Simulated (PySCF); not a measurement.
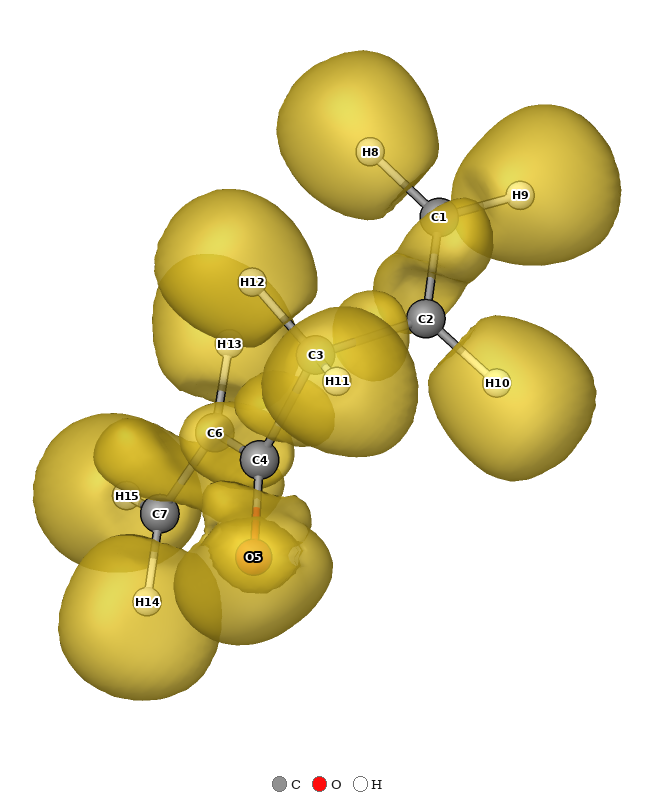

*C6H8O (SMILES C=CCC(=O)C=C). Isosurface of the ELF at 0.75 (yellow), seen at an oblique angle. Core shells and regions of very low density are left out.*

Geometry: GFN2-xTB.

The calculation used PBE0/def2-SVPD, SCF density, gas phase in PySCF.

```xyz
15

C    -2.2364    0.3599    0.8438
C    -1.5727   -0.5002    0.0939
C    -0.6881   -0.1202   -1.0539
C     0.7569   -0.4558   -0.7155
O     1.3795   -1.3117   -1.2983
C     1.3181    0.3442    0.3938
C     2.5808    0.2045    0.7778
H    -2.1994    1.4222    0.6624
H    -2.8566    0.0390    1.6629
H    -1.6287   -1.5617    0.2950
H    -0.9724   -0.6797   -1.9474
H    -0.7644    0.9511   -1.2506
H     0.6486    1.0434    0.8729
H     3.2213   -0.5044    0.2777
H     3.0091    0.7774    1.5825
```

> What do the ELF domains correspond to?

At this value the surface marks out five regions between bonded C–C atoms (shared pairs), eight regions around hydrogen nuclei and one region on O in which the atom's valence shell and bonds are merged.

Values along some short contacts:
C–O (1.21 Å): the ELF peaks at about 0.85 between the atoms: a multiple bond. C–C (1.32 Å): the ELF peaks at about 0.90 between the atoms; a multiple bond.

Run time: the TDDFT PBE0/def2-SVPD run behind this (15 atoms in its input) took 39 s on one thread of Arm Neoverse V1, with a peak memory of 0.82 GiB. The host was shared with other jobs, which can slow a run.
